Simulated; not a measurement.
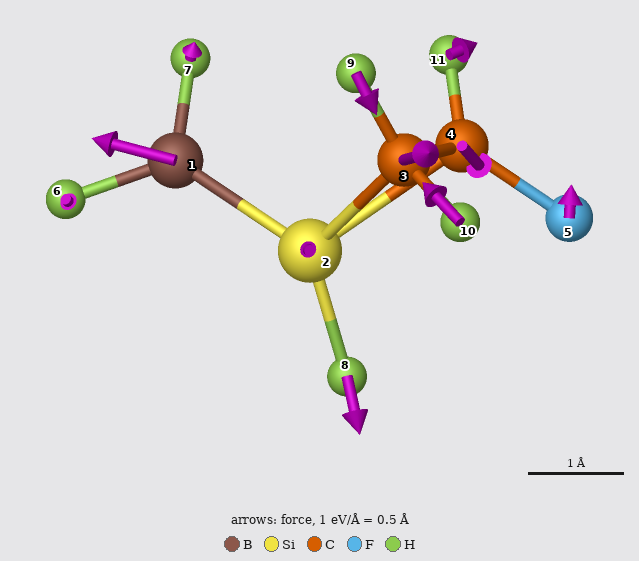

Starting geometry of C2H6BFSi (coarse preliminary run) with the computed forces as purple arrows. The picture is a ball-and-stick view, seen at a tilt.

The start comes from a force field.

Level of theory: RKS PBE-D4/def2-SVP.

Input file:
```yaml
crystal:
  periodic: [false, false, false]
  atoms:
    - {symbol: B, position_ang: [-1.695100, 0.992800, 0.186300]}
    - {symbol: Si, position_ang: [-0.525000, -0.417000, 0.576200]}
    - {symbol: C, position_ang: [1.288300, -0.003900, 0.410000]}
    - {symbol: C, position_ang: [0.816300, -0.544800, -0.824400]}
    - {symbol: F, position_ang: [1.140000, -1.863500, -1.089800]}
    - {symbol: H, position_ang: [-2.553900, 1.379900, 0.967900]}
    - {symbol: H, position_ang: [-1.646600, 1.600400, -0.858800]}
    - {symbol: H, position_ang: [-0.953500, -1.755000, 0.880700]}
    - {symbol: H, position_ang: [1.549000, 1.098100, 0.424400]}
    - {symbol: H, position_ang: [1.992700, -0.697700, 0.998600]}
    - {symbol: H, position_ang: [0.653200, 0.153700, -1.650500]}
basis:
  gaussian: {orbitals: def2-SVP}
hamiltonian: {xc: pbe, dispersion: d4}
relax: {f_tol: 0.03, max_steps: 200}
```

Launched with:
```bash
dft run in.yaml --threads 4 --pin off --events-out ev --progress --plain --max-ram 10444MiB
```

> Is this structure relaxed? If not, where do the atoms go?

It isn't relaxed: the largest force vector, on C3, is 3.24 eV/Å. The final displacements have little in common with the starting forces (cosine between the two patterns 0.24). Over 9 geometry steps the energy falls by 0.708 eV. Largest force component: 2.6 eV/Å at the start, 0.022 eV/Å at the end. The largest move after the best rigid fit is that of H6, 0.69 Å. Largest moves by element: H 0.69 Å, B 0.15 Å, F 0.10 Å, C 0.08 Å, Si 0.07 Å. Among the contacts that change: Si2–C3 1.867 → 1.940 Å, B1–Si2 1.873 → 1.939 Å, Si2–H8 1.438 → 1.496 Å, C3–H10 1.151 → 1.103 Å. Bond angles that change, for instance: C3–Si2–H8 120.9° → 109.6°, F5–C4–H11 119.9° → 112.3°, Si2–C4–F5 111.2° → 117.0°. Among other motions, torsion angles change about B1–Si2 by about 45°. The run took 13 s on 4 threads of Arm Neoverse V1 (shared host).
